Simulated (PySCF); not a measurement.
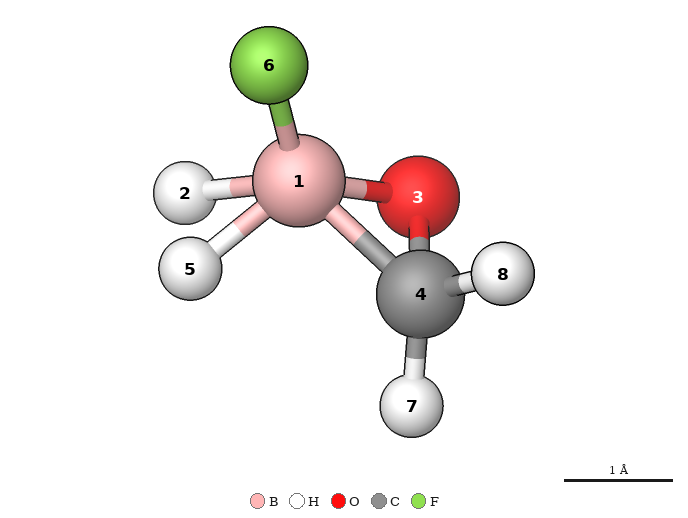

(Drawn from a calculation with PySCF.)

Orthographic view with a scale bar. Geometry: start.

Reconstruct the coordinates (Å) as seen: x to the right, y up, z towards the viewer, origin at the mean of the atomic positions.

```xyz
8
CH4BFO
B   -0.36   0.51  -0.02
H   -1.42   0.39  -0.84
O    0.76   0.35  -0.88
C    0.78  -0.55   0.19
H   -1.37  -0.32  -0.04
F   -0.63   1.58   0.78
H    0.70  -1.60  -0.11
H    1.55  -0.36   0.93
```

The PBE0-D4/def2-SVP run behind this (8 atoms in its input) needed 97 s (wall time) on 4 threads of AMD EPYC. The host was shared with other jobs.
